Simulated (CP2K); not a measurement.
**AM1 run of CH7AlSi (SMILES C[SiH2][AlH2])**

What is the energy difference between two shapes of CH7AlSi at AM1? 

The calculation is run with CP2K 2026.2.

## 1. The structure to begin with

CH7AlSi has 10 atoms, charge 0, and is taken as a singlet. As SMILES, `C[SiH2][AlH2]`. Geometry: a GFN2-xTB relaxation, a rough one for these elements and not checked as a minimum.

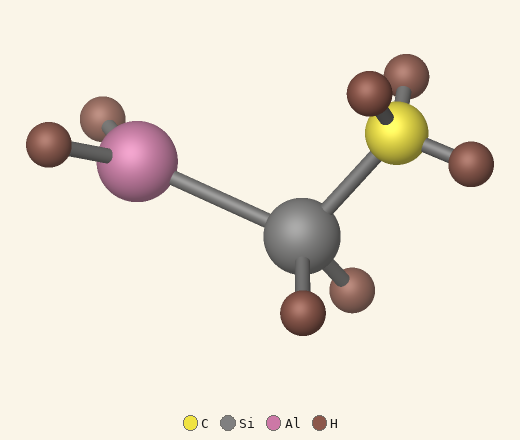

Viewed from a chosen angle; carbon yellow, silicon grey, aluminium pink, hydrogen brown.

## 2. The energy at AM1

molecule.inp

```
&GLOBAL
  PROJECT molecule
  RUN_TYPE ENERGY
  PRINT_LEVEL MEDIUM
&END GLOBAL

&FORCE_EVAL
  METHOD Quickstep
  &DFT
    CHARGE 0
    MULTIPLICITY 1
    &QS
      METHOD AM1
      EPS_DEFAULT 1.0E-10
      &SE
        &COULOMB
          CUTOFF [angstrom] 50
          RC_RANGE [angstrom] 0
        &END COULOMB
        &EXCHANGE
          CUTOFF [angstrom] 50
          RC_RANGE [angstrom] 0
        &END EXCHANGE
      &END SE
    &END QS
    &POISSON
      PERIODIC NONE
      POISSON_SOLVER ANALYTIC
    &END POISSON
    &SCF
      SCF_GUESS ATOMIC
      EPS_SCF 1.0E-06
      MAX_SCF 80
      ADDED_MOS 4
      &DIAGONALIZATION
        ALGORITHM STANDARD
      &END DIAGONALIZATION
      &MIXING
        METHOD DIRECT_P_MIXING
        ALPHA 0.4
      &END MIXING
    &END SCF
    &PRINT
      &MOMENTS
        PERIODIC F
        REFERENCE COM
        MAX_MOMENT 1
      &END MOMENTS
      &MO ON
        ENERGIES T
        OCCUPATION_NUMBERS T
        NDIGITS 6
        &EACH
          QS_SCF 0
        &END EACH
        ADD_LAST NUMERIC
      &END MO
      &HIRSHFELD OFF
      &END HIRSHFELD
    &END PRINT
  &END DFT
  &SUBSYS
    &CELL
      ABC [angstrom] 17.1 15.4 16.4
      PERIODIC NONE
    &END CELL
    &COORD
      C     -1.214250     0.701510    -0.744020
      Si    -0.086400    -0.789220    -0.302010
      Al     1.649440    -0.108630     1.261290
      H     -2.000070     0.428820    -1.441780
      H     -0.635710     1.503990    -1.194990
      H     -1.688710     1.104270     0.147410
      H      0.394390    -1.322430    -1.605320
      H     -1.008860    -1.851810     0.181280
      H      1.529080    -0.117130     2.823210
      H      3.061100     0.450620     0.874940
    &END COORD
    &TOPOLOGY
      &CENTER_COORDINATES
      &END CENTER_COORDINATES
    &END TOPOLOGY
  &END SUBSYS
&END FORCE_EVAL
```

Command:

```sh
$ OMP_NUM_THREADS=1 cp2k.psmp -i molecule.inp -o molecule.out
```

Standard output:

```text
CP2K| version string:                                       CP2K version 2026.2
[...]
 GLOBAL| Method name                                                        CP2K
[...]
 GLOBAL| Run type                                                         ENERGY
[...]
                             - Atoms:                                         10
[...]
                             - Spherical basis functions:                     19
[...]
 Number of electrons:                                                         18
[...]
     1 P_Mix/Diag. 0.40E+00    0.0     0.79206059        -8.9271179732 -8.93E+00
[...]
    17 DIIS/Diag.  0.32E-06    0.0     0.00000043       -13.1103860880 -3.80E-12
  *** SCF run converged in    17 steps ***
  Core-core repulsion energy [eV]:                            728.77494954168424
  Core Hamiltonian energy [eV]:                              -505.35291451657395
  Two-electron integral energy [eV]:                        -1160.34756674911955
  Electronic energy [eV]:                                   -1085.52669789113361
  Total energy [eV]:                                         -356.75174834944943
  Atomic reference energy [eV]:                               357.38657310583818
  Heat of formation [kcal/mol]:                                14.63940781945344
[...]
 SE_DIPOLE| Moment [Debye]          0.21608351      -0.09564184       0.14031050
 SE_DIPOLE| Derivative [a.u.]       0.00000000       0.00000000       0.00000000
 ENERGY| Total FORCE_EVAL ( QS ) energy [hartree]            -13.110386088045054
[...]
```

It took 0.4 s on 1 thread of Arm Neoverse N1, shared host; peak memory 0.14 GiB.

## 3. The distorted shape, same level

calc.inp

```
&GLOBAL
 PROJECT_NAME calc
 RUN_TYPE ENERGY
 PRINT_LEVEL MEDIUM
&END GLOBAL

&FORCE_EVAL
 METHOD QUICKSTEP
 &DFT
  CHARGE 0
  MULTIPLICITY 1
  &QS
   METHOD AM1
   EPS_DEFAULT 1.0E-10
   &SE
    &COULOMB
     CUTOFF [angstrom] 50
     RC_RANGE [angstrom] 0
    &END COULOMB
    &EXCHANGE
     CUTOFF [angstrom] 50
     RC_RANGE [angstrom] 0
    &END EXCHANGE
   &END SE
  &END QS
  &POISSON
   PERIODIC NONE
   POISSON_SOLVER ANALYTIC
  &END POISSON
  &SCF
   SCF_GUESS ATOMIC
   EPS_SCF 1.0E-06
   MAX_SCF 80
   ADDED_MOS 4
   &DIAGONALIZATION
    ALGORITHM STANDARD
   &END DIAGONALIZATION
   &MIXING
    METHOD DIRECT_P_MIXING
    ALPHA 0.4
   &END MIXING
  &END SCF
  &PRINT
   &MOMENTS
    PERIODIC F
    REFERENCE COM
    MAX_MOMENT 1
   &END MOMENTS
   &MO ON
    ENERGIES T
    OCCUPATION_NUMBERS T
    NDIGITS 6
    &EACH
     QS_SCF 0
    &END EACH
    ADD_LAST NUMERIC
   &END MO
   &HIRSHFELD OFF
   &END HIRSHFELD
  &END PRINT
 &END DFT
 &SUBSYS
  &CELL
   ABC [angstrom] 17 15.4 16.5
   PERIODIC NONE
  &END CELL
  &COORD
   C     -1.405258     0.628420    -0.842135
   Si    -0.049759    -0.823724    -0.142877
   Al     1.656321     0.065870     1.212702
   H     -1.979072     0.372589    -1.448951
   H     -0.617834     1.467875    -1.063943
   H     -1.661077     1.187847     0.094168
   H      0.576551    -1.394343    -1.629577
   H     -1.082732    -1.923392     0.079719
   H      1.407662    -0.175983     2.868690
   H      2.981555     0.442920     0.928831
  &END COORD
  &TOPOLOGY
   &CENTER_COORDINATES
   &END CENTER_COORDINATES
  &END TOPOLOGY
 &END SUBSYS
&END FORCE_EVAL
```

Command:

```sh
$ OMP_NUM_THREADS=1 cp2k.psmp -i calc.inp > calc.out 2>&1
```

Standard output:

```text
CP2K| version string:                                       CP2K version 2026.2
[...]
 GLOBAL| Method name                                                        CP2K
[...]
 GLOBAL| Run type                                                         ENERGY
[...]
                             - Atoms:                                         10
[...]
                             - Spherical basis functions:                     19
[...]
 Number of electrons:                                                         18
[...]
     1 P_Mix/Diag. 0.40E+00    0.0     0.79736148        -8.8914370986 -8.89E+00
[...]
    17 DIIS/Diag.  0.37E-06    0.0     0.00000051       -13.0087563346 -6.24E-12
  *** SCF run converged in    17 steps ***
  Core-core repulsion energy [eV]:                            720.64165279386009
  Core Hamiltonian energy [eV]:                              -505.28949825432670
  Two-electron integral energy [eV]:                        -1138.67683331374110
  Electronic energy [eV]:                                   -1074.62791491119719
  Total energy [eV]:                                         -353.98626211733711
  Atomic reference energy [eV]:                               357.38657310583818
  Heat of formation [kcal/mol]:                                78.41304040631078
[...]
 SE_DIPOLE| Moment [Debye]         -0.07550165      -0.67151867      -0.08529026
 SE_DIPOLE| Derivative [a.u.]       0.00000000       0.00000000       0.00000000
 ENERGY| Total FORCE_EVAL ( QS ) energy [hartree]            -13.008756334604712
[...]
```

Run time: 0.4 s. Hardware: 1 thread of Arm Neoverse N1, shared host; peak memory 0.14 GiB.

## 4. Summary of results

At AM1:

| quantity | value |
| --- | --- |
| first shape: total energy | -13.11039 Eh |
| first shape: dipole moment | 0.27 D |
| first shape: HOMO energy | -10.07 eV |
| first shape: LUMO energy | -1.63 eV |
| first shape: HOMO–LUMO gap | 8.44 eV |
| first shape: heat of formation | 14.6 kcal/mol |
| distorted shape: total energy | -13.00876 Eh |
| distorted shape: dipole moment | 0.68 D |
| distorted shape: HOMO energy | -10.00 eV |
| distorted shape: LUMO energy | -1.77 eV |
| distorted shape: HOMO–LUMO gap | 8.23 eV |
| distorted shape: heat of formation | 78.4 kcal/mol |
| energy change with the atoms displaced | 2.765 eV |

**Reading.** With the atoms displaced the energy rises by 2.77 eV (267 kJ/mol). The first shape isn't relaxed at this level, so the change isn't measured from a minimum.
